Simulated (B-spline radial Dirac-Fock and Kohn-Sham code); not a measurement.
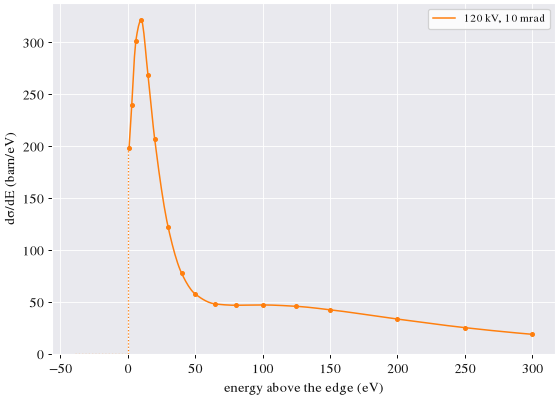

Energy-differential cross section of an inner-shell edge in electron energy loss, for the beam voltage and collection angle in the key. System: neutral La, N4 (4d3/2) edge at 105.3 eV. Method: the first Born approximation on oscillator strengths in a Dirac–Hartree–Slater potential with a Latter tail, continuum alone (no white lines or fine structure) (computed with a radial B-spline solver).

**What partial cross section goes with a 100 eV window at 120 kV, 10 mrad?**

11100 barn.

**What shape has the edge at 120 kV, 10 mrad?**

A delayed maximum about 10 eV above the edge; the outgoing f wave must pass a centrifugal barrier.
